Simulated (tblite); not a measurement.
# Saddle-point search, with input and output: C$_{2}$H$_{6}$BGaO

C$_{2}$H$_{6}$BGaO, SMILES B[O][GaH][CH]=C, computed with GFN2-xTB saddle search (eigenvector following) and harmonic vibrations, gas phase (tblite 0.8.0).

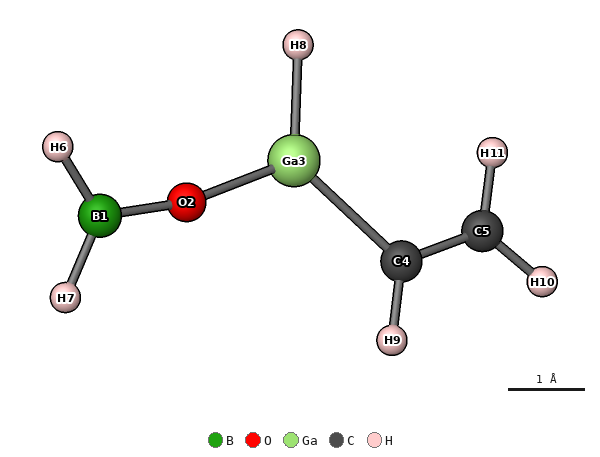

*The starting structure (ball-and-stick view, seen at a tilt; atoms are numbered from 1 in the order of the input). Sticks mark near contacts.*

Bond lengths as drawn: B–H 1.18 Å, B–O 1.33 Å, C–C 1.33 Å, C–Ga 2.02 Å, C–H 1.08 to 1.09 Å, Ga–H 1.58 Å and Ga–O 1.75 Å.

### The input
```
{"job": {"xc": "GFN2-xTB", "basis": "xTB", "kind": "saddle"}, "charge": 0, "multiplicity": 1}
B      2.851594     0.964603     0.300853
O      1.592971     0.524521     0.329051
Ga    -0.021657    -0.031419     0.694365
C     -1.297367    -0.394642    -0.823454
C     -2.517113    -0.840743    -0.560767
H      3.344613     1.431695     1.265851
H      3.472473     0.884711    -0.699999
H     -0.361809    -0.236297     2.218537
H     -0.973272    -0.236344    -1.850914
H     -3.242668    -1.064051    -1.331891
H     -2.847764    -1.002034     0.458367
```

The first line tells a small driver script what to run in tblite; the rest is the geometry in Å.

Machine: 1 CPU thread, shared host.

Run as:
```bash
OMP_NUM_THREADS=1 python <driver script> task.json out
```

### The program's output
```
step      E/eV     max force
  0    -376.93423   0.0293
  1    -376.93420   0.0861
  2    -376.93464   0.0326
  3    -376.93496   0.0242
  4    -376.93448   0.0544
  5    -376.93492   0.0193
  6    -376.93479   0.0181
  7    -376.93397   0.0359
  8    -376.93299   0.0490
  9    -376.93232   0.0499
 10    -376.93189   0.0637
 11    -376.93198   0.0350
 12    -376.93201   0.0055
 13    -376.93201   0.0000
lowest wavenumbers (cm-1): -139.2 59.7 69.0 99.6 162.3 209.9
```

### Trajectory as extended XYZ (Å, eV, eV/Å), 12 frames, from step=0 to step=13
```
11
Properties=species:S:1:pos:R:3:forces:R:3 step=0 energy=-376.93423
B     2.8516    0.9646    0.3009    0.0000   0.0020  -0.0010
O     1.5930    0.5245    0.3291    0.0020   0.0020   0.0240
Ga   -0.0217   -0.0314    0.6944    0.0010  -0.0040   0.0030
C    -1.2974   -0.3946   -0.8235    0.0040   0.0030  -0.0020
C    -2.5171   -0.8407   -0.5608    0.0020   0.0020   0.0000
H     3.3446    1.4317    1.2659    0.0090   0.0260  -0.0100
H     3.4725    0.8847   -0.7000   -0.0110  -0.0220  -0.0110
H    -0.3618   -0.2363    2.2185   -0.0180  -0.0180  -0.0040
H    -0.9733   -0.2363   -1.8509    0.0030   0.0050   0.0000
H    -3.2427   -1.0641   -1.3319    0.0030   0.0050   0.0000
H    -2.8478   -1.0020    0.4584    0.0040   0.0000   0.0000
11
Properties=species:S:1:pos:R:3:forces:R:3 step=1 energy=-376.93420
B     2.8466    0.9628    0.2926    0.0050   0.0020  -0.0090
O     1.5866    0.5302    0.3779    0.0580   0.0190   0.0100
Ga   -0.0317   -0.0260    0.7211   -0.0010  -0.0030  -0.0010
C    -1.2831   -0.4007   -0.8150   -0.0040  -0.0010  -0.0010
C    -2.5084   -0.8417   -0.5702    0.0040   0.0030   0.0000
H     3.4046    1.3738    1.2517   -0.0260  -0.0070  -0.0730
H     3.4025    0.9330   -0.7527   -0.0390  -0.0110   0.0760
H    -0.3991   -0.2174    2.2405   -0.0060  -0.0100  -0.0050
H    -0.9404   -0.2505   -1.8380   -0.0010   0.0030   0.0060
H    -3.2210   -1.0691   -1.3523    0.0040   0.0050   0.0040
H    -2.8567   -0.9946    0.4445    0.0040   0.0000  -0.0060
11
Properties=species:S:1:pos:R:3:forces:R:3 step=2 energy=-376.93464
B     2.8494    0.9641    0.2975   -0.0020   0.0010   0.0020
O     1.5913    0.5253    0.3495   -0.0120  -0.0030   0.0200
Ga   -0.0250   -0.0308    0.7047    0.0010  -0.0040   0.0030
C    -1.2908   -0.3977   -0.8205    0.0040   0.0030  -0.0010
C    -2.5131   -0.8404   -0.5641    0.0010   0.0010   0.0000
H     3.3678    1.4104    1.2582    0.0130   0.0290   0.0060
H     3.4438    0.9043   -0.7198    0.0000  -0.0210  -0.0250
H    -0.3792   -0.2301    2.2262   -0.0120  -0.0150  -0.0020
H    -0.9598   -0.2428   -1.8462    0.0020   0.0040  -0.0020
H    -3.2343   -1.0642   -1.3390    0.0010   0.0030  -0.0010
H    -2.8500   -0.9981    0.4535    0.0030   0.0000   0.0010
11
Properties=species:S:1:pos:R:3:forces:R:3 step=3 energy=-376.93496
B     2.8472    0.9643    0.2944   -0.0040  -0.0010  -0.0030
O     1.5892    0.5272    0.3727    0.0160   0.0060   0.0140
Ga   -0.0286   -0.0309    0.7155    0.0000  -0.0030   0.0010
C    -1.2845   -0.4010   -0.8175    0.0000   0.0010  -0.0010
C    -2.5097   -0.8395   -0.5680    0.0030   0.0020   0.0000
H     3.3922    1.3925    1.2502   -0.0010   0.0150  -0.0190
H     3.4143    0.9212   -0.7410   -0.0120  -0.0160   0.0110
H    -0.3944   -0.2265    2.2344   -0.0060  -0.0120  -0.0020
H    -0.9459   -0.2501   -1.8415    0.0000   0.0040   0.0010
H    -3.2262   -1.0641   -1.3471    0.0010   0.0030   0.0000
H    -2.8537   -0.9931    0.4479    0.0030   0.0000  -0.0020
11
Properties=species:S:1:pos:R:3:forces:R:3 step=4 energy=-376.93448
B     2.8430    0.9630    0.2892    0.0020   0.0010  -0.0040
O     1.5855    0.5303    0.4005    0.0380   0.0120   0.0060
Ga   -0.0340   -0.0282    0.7317   -0.0010  -0.0020  -0.0010
C    -1.2762   -0.4044   -0.8115   -0.0050  -0.0010  -0.0010
C    -2.5050   -0.8399   -0.5742    0.0040   0.0020  -0.0010
H     3.4246    1.3607    1.2385   -0.0190   0.0000  -0.0470
H     3.3729    0.9471   -0.7683   -0.0210  -0.0110   0.0490
H    -0.4113   -0.2157    2.2485   -0.0010  -0.0080  -0.0020
H    -0.9259   -0.2575   -1.8322   -0.0020   0.0030   0.0040
H    -3.2130   -1.0660   -1.3607    0.0030   0.0030   0.0030
H    -2.8606   -0.9894    0.4384    0.0030   0.0000  -0.0050
11
Properties=species:S:1:pos:R:3:forces:R:3 step=5 energy=-376.93492
B     2.8457    0.9638    0.2928   -0.0030  -0.0010  -0.0010
O     1.5883    0.5284    0.3853    0.0060   0.0030   0.0120
Ga   -0.0306   -0.0299    0.7210    0.0000  -0.0020   0.0010
C    -1.2810   -0.4023   -0.8161    0.0020   0.0020  -0.0010
C    -2.5073   -0.8396   -0.5701    0.0010   0.0010   0.0000
H     3.4057    1.3799    1.2448    0.0010   0.0170  -0.0090
H     3.3971    0.9316   -0.7509   -0.0050  -0.0160   0.0020
H    -0.4033   -0.2226    2.2384   -0.0030  -0.0100  -0.0020
H    -0.9387   -0.2531   -1.8390    0.0010   0.0040  -0.0010
H    -3.2213   -1.0649   -1.3511    0.0000   0.0020  -0.0010
H    -2.8546   -0.9913    0.4450    0.0020   0.0000   0.0000
11
Properties=species:S:1:pos:R:3:forces:R:3 step=7 energy=-376.93397
B     2.8406    0.9626    0.2873    0.0050   0.0020  -0.0030
O     1.5850    0.5324    0.4224    0.0190   0.0060   0.0020
Ga   -0.0368   -0.0266    0.7394   -0.0010  -0.0020   0.0000
C    -1.2708   -0.4086   -0.8095   -0.0030   0.0000   0.0000
C    -2.5019   -0.8399   -0.5777    0.0020   0.0010   0.0000
H     3.4488    1.3343    1.2297   -0.0150   0.0030  -0.0310
H     3.3421    0.9707   -0.7832   -0.0100  -0.0100   0.0330
H    -0.4231   -0.2064    2.2543    0.0010  -0.0060  -0.0010
H    -0.9143   -0.2662   -1.8288   -0.0010   0.0030   0.0020
H    -3.2059   -1.0674   -1.3674    0.0010   0.0020   0.0010
H    -2.8636   -0.9847    0.4334    0.0020   0.0000  -0.0030
11
Properties=species:S:1:pos:R:3:forces:R:3 step=8 energy=-376.93299
B     2.8385    0.9617    0.2848    0.0250   0.0090  -0.0030
O     1.5839    0.5331    0.4298    0.0070   0.0020   0.0020
Ga   -0.0391   -0.0234    0.7460   -0.0010  -0.0010   0.0000
C    -1.2665   -0.4143   -0.8061   -0.0020   0.0000  -0.0010
C    -2.5003   -0.8410   -0.5803    0.0010   0.0010   0.0000
H     3.4675    1.2961    1.2284   -0.0200  -0.0030  -0.0440
H     3.3186    1.0057   -0.7953   -0.0120  -0.0070   0.0470
H    -0.4304   -0.1898    2.2612    0.0020  -0.0040  -0.0020
H    -0.9034   -0.2773   -1.8239   -0.0020   0.0020   0.0030
H    -3.1995   -1.0703   -1.3736    0.0000   0.0010   0.0010
H    -2.8691   -0.9804    0.4290    0.0020   0.0000  -0.0030
11
Properties=species:S:1:pos:R:3:forces:R:3 step=9 energy=-376.93232
B     2.8362    0.9605    0.2817    0.0240   0.0090   0.0000
O     1.5822    0.5332    0.4365    0.0090   0.0030   0.0000
Ga   -0.0416   -0.0204    0.7539   -0.0020  -0.0010   0.0000
C    -1.2624   -0.4201   -0.8013   -0.0050  -0.0010  -0.0010
C    -2.4992   -0.8424   -0.5835    0.0030   0.0010   0.0000
H     3.4857    1.2574    1.2240   -0.0210  -0.0050  -0.0450
H     3.2950    1.0414   -0.8055   -0.0110  -0.0060   0.0480
H    -0.4354   -0.1719    2.2700    0.0020  -0.0020  -0.0030
H    -0.8914   -0.2880   -1.8170   -0.0020   0.0010   0.0030
H    -3.1924   -1.0728   -1.3818    0.0010   0.0010   0.0030
H    -2.8767   -0.9770    0.4230    0.0020   0.0000  -0.0040
11
Properties=species:S:1:pos:R:3:forces:R:3 step=10 energy=-376.93189
B     2.8363    0.9597    0.2816    0.0410   0.0140   0.0010
O     1.5819    0.5346    0.4365   -0.0030  -0.0010   0.0020
Ga   -0.0432   -0.0155    0.7541   -0.0010  -0.0010   0.0010
C    -1.2606   -0.4254   -0.8013    0.0050   0.0020   0.0000
C    -2.4983   -0.8445   -0.5836   -0.0030  -0.0010   0.0010
H     3.5004    1.2161    1.2265   -0.0270  -0.0090  -0.0570
H     3.2810    1.0792   -0.8082   -0.0110  -0.0040   0.0560
H    -0.4421   -0.1533    2.2703    0.0020  -0.0010  -0.0030
H    -0.8876   -0.2991   -1.8169    0.0000   0.0010  -0.0010
H    -3.1901   -1.0784   -1.3819   -0.0020  -0.0010  -0.0010
H    -2.8778   -0.9732    0.4228    0.0000   0.0000   0.0010
11
Properties=species:S:1:pos:R:3:forces:R:3 step=11 energy=-376.93198
B     2.8378    0.9593    0.2833    0.0200   0.0070   0.0000
O     1.5824    0.5365    0.4383    0.0020   0.0010   0.0010
Ga   -0.0446   -0.0104    0.7508   -0.0010   0.0000   0.0000
C    -1.2594   -0.4308   -0.8039    0.0010   0.0000   0.0000
C    -2.4975   -0.8468   -0.5825   -0.0010   0.0000   0.0010
H     3.5155    1.1748    1.2272   -0.0150  -0.0060  -0.0310
H     3.2697    1.1176   -0.8055   -0.0060  -0.0010   0.0310
H    -0.4504   -0.1354    2.2660    0.0000   0.0010  -0.0020
H    -0.8869   -0.3111   -1.8205    0.0000   0.0000   0.0000
H    -3.1906   -1.0852   -1.3785    0.0000   0.0000   0.0000
H    -2.8761   -0.9685    0.4252    0.0000   0.0000   0.0000
11
Properties=species:S:1:pos:R:3:forces:R:3 step=13 energy=-376.93201
B     2.8380    0.9597    0.2839    0.0000   0.0000   0.0000
O     1.5828    0.5364    0.4395    0.0000   0.0000   0.0000
Ga   -0.0440   -0.0120    0.7497    0.0000   0.0000   0.0000
C    -1.2602   -0.4288   -0.8047    0.0000   0.0000   0.0000
C    -2.4978   -0.8460   -0.5822    0.0000   0.0000   0.0000
H     3.5107    1.1900    1.2260    0.0000   0.0000   0.0000
H     3.2749    1.1037   -0.8035    0.0000   0.0000   0.0000
H    -0.4485   -0.1427    2.2646    0.0000   0.0000   0.0000
H    -0.8892   -0.3075   -1.8216    0.0000   0.0000   0.0000
H    -3.1920   -1.0835   -1.3775    0.0000   0.0000   0.0000
H    -2.8748   -0.9694    0.4259    0.0000   0.0000   0.0000
```

### Summary

| quantity | value |
| --- | --- |
| outcome | converged |
| total energy | −376.9320 eV |
| point group | Cs |
| wall time | 5.1 s |
| peak memory | 0.2 GiB |

Hardware: one thread of Intel Xeon at 2.5 GHz. The machine was shared with other jobs.
